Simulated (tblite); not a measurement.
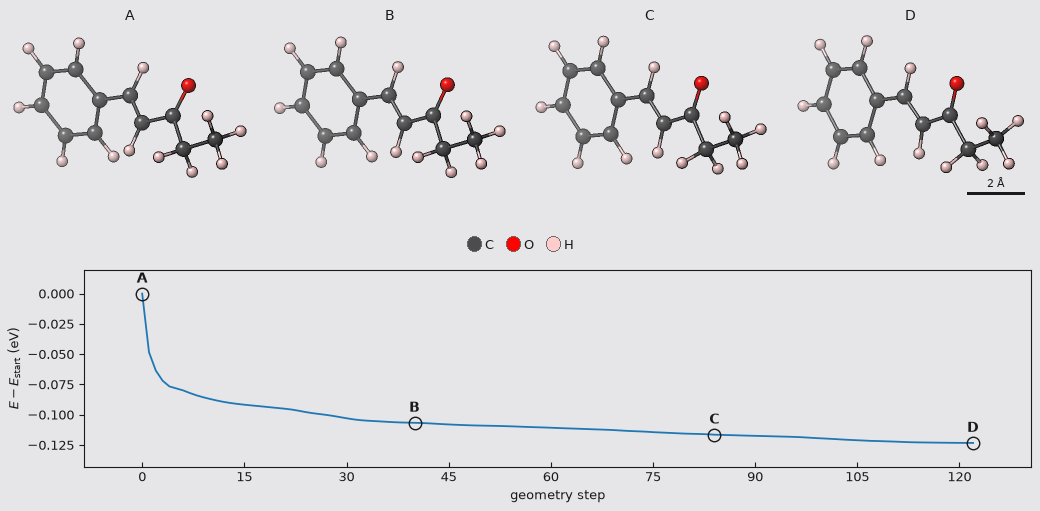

Frames of a relaxation of C11H12O, marked on the history of the run. A ball-and-stick model, seen from a free direction.

Theory: tblite, GFN2-xTB geometry optimisation, gas phase. 

Q: What happens along the run?

A: The atom that moves furthest after the best rigid fit is an H atom (0.69 Å). By element the largest moves are H 0.69 Å, O 0.57 Å, C 0.39 Å. Some distances before and after: C–C 1.496 → 1.471 Å, C–H 1.110 → 1.087 Å, C–C 1.403 → 1.381 Å, C–C 1.464 → 1.448 Å. Among the angles between lasting bonds that change: C–C–C 124.1° → 127.9°, C–C–H 119.4° → 116.4°, H–C–H 110.2° → 107.3°. Among other motions, torsion angles change about C–C by about 35°. The energy falls by 0.123 eV in 122 geometry steps. The run took 1.8 s on 2 threads of Intel(R) Xeon(R) Platinum 8259CL CPU @ 2.50GHz, on a shared host. From step 0 to 40: an H atom moves most (0.31 Å), energy −0.107 eV. From step 40 to 84: an H atom moves most (0.32 Å), energy −0.010 eV. From step 84 to 122: H atoms move most (0.31 Å), energy −0.007 eV.

| step | E − E(0), eV |
| --- | --- |
| 0 | 0.0000 |
| 1 | -0.0484 |
| 2 | -0.0635 |
| 3 | -0.0719 |
| 4 | -0.0766 |
| 5 | -0.0782 |
| 6 | -0.0799 |
| 7 | -0.0821 |
| 8 | -0.0840 |
| 9 | -0.0856 |
| 10 | -0.0870 |
| 16 | -0.0923 |
| 22 | -0.0957 |
| 28 | -0.1009 |
| 34 | -0.1052 |
| 39 | -0.1065 |
| 45 | -0.1080 |
| 51 | -0.1091 |
| 57 | -0.1102 |
| 63 | -0.1113 |
| 69 | -0.1126 |
| 75 | -0.1144 |
| 81 | -0.1158 |
| 87 | -0.1169 |
| 93 | -0.1179 |
| 98 | -0.1189 |
| 104 | -0.1208 |
| 110 | -0.1221 |
| 116 | -0.1230 |
| 122 | -0.1233 |
